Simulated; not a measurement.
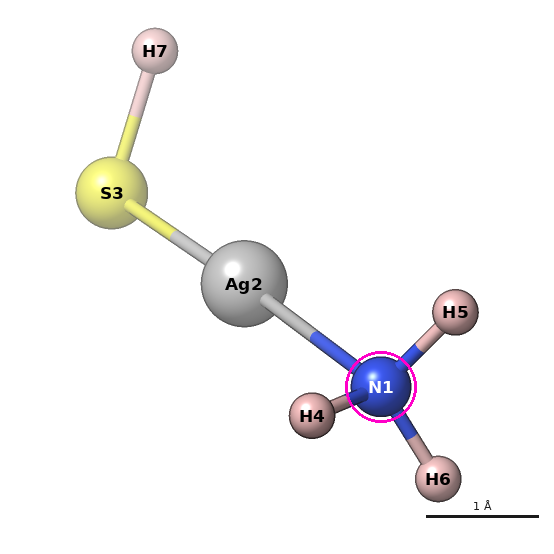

Source: calculation with the program.

Orthographic view. Atoms fade into the background with distance from the viewer. The species is neutral and a spin singlet. Geometry: moved along internal coordinates away from the minimum.

Question: Which atoms are bonded to the circled atom?

Answer: The circled atom is N1; it is bonded to Ag2, H4, H5, H6.

Question: What is the shortest path along bonds from the circled atom to H7?

Answer: N1–Ag2–S3–H7, 3 bonds; through space the two are 5.03 Å apart.

Question: Of N1 and Ag2, which is nearer the viewer?

Answer: N1; the bond to Ag2 points away from the viewer, so it looks shorter than its 2.42 Å.

Run time: the run behind this (7 atoms in its input) took 1.3 s (wall time) on 4 threads (processor not recorded). The program was a development build.
